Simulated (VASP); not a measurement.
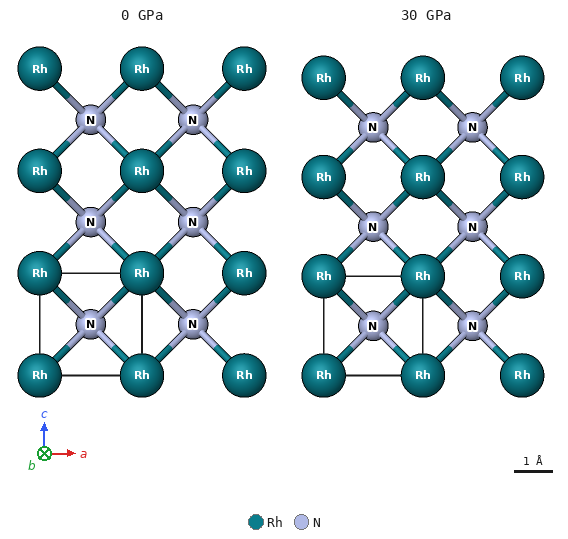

Solid RhN (a generated structure, set up in Pm-3m), relaxed (cell and atoms) at several target pressures. The picture shows the first and the last member. Style: ball-and-stick. Shown: the cell of the calculation, repeated 2 × 1 × 3 with one cell outlined, along the b axis.

Computed with VASP 6.6.1: PBE, VASP PAW PBE potentials, recommended. Settings: plane-wave cutoff 600 eV; k-point mesh 10 × 10 × 10; occupations fermi-dirac; smearing width 0.05 eV; no spin polarisation.

| pressure (GPa) | volume (Å³/atom) | a (Å) |
| --- | --- | --- |
| 0 | 9.947 | 2.710 |
| 2 | ? | ? |
| 5 | 9.767 | 2.693 |
| 10 | 9.602 | 2.678 |
| 20 | 9.321 | 2.652 |
| 30 | 9.080 | 2.628 |

Estimate the missing row from the others, and compare with the calculation.

Murnaghan's form V = V₀(1 + B′P/B₀)^(−1/B′), with V₀ = 9.947 Å³ from the row at zero pressure, fits the other rows with B₀ = 260 GPa and B′ = 4.95 (largest miss 0.002 Å³). At 2 GPa it gives 9.947 × (1 + 4.95 × 2/260)^(−1/4.95) = 9.872 Å³ per atom. The calculation gives 9.872 Å³/atom (a = 2.703 Å). The estimate is right to the digits shown. From the first member to the last: Rh–Rh 2.710 → 2.628 Å, N–Rh 2.347 → 2.276 Å.

The whole series:

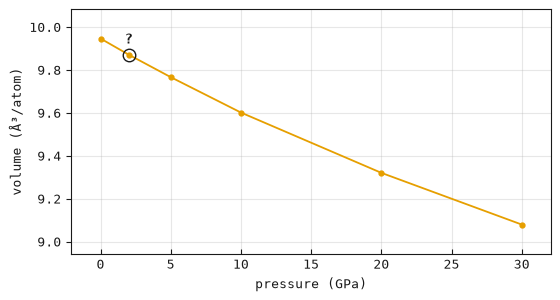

Timing: 5 timed runs behind this (PBE cell relaxation; inputs of 2 atoms) needed 18 to 29 s of wall time each (median 24 s), on one MPI rank of Intel Xeon 6975P-C (Granite Rapids). Launch command: `mpirun -np 1 vasp_std > vasp.out`. The hosts were shared with other jobs, which can slow a run.
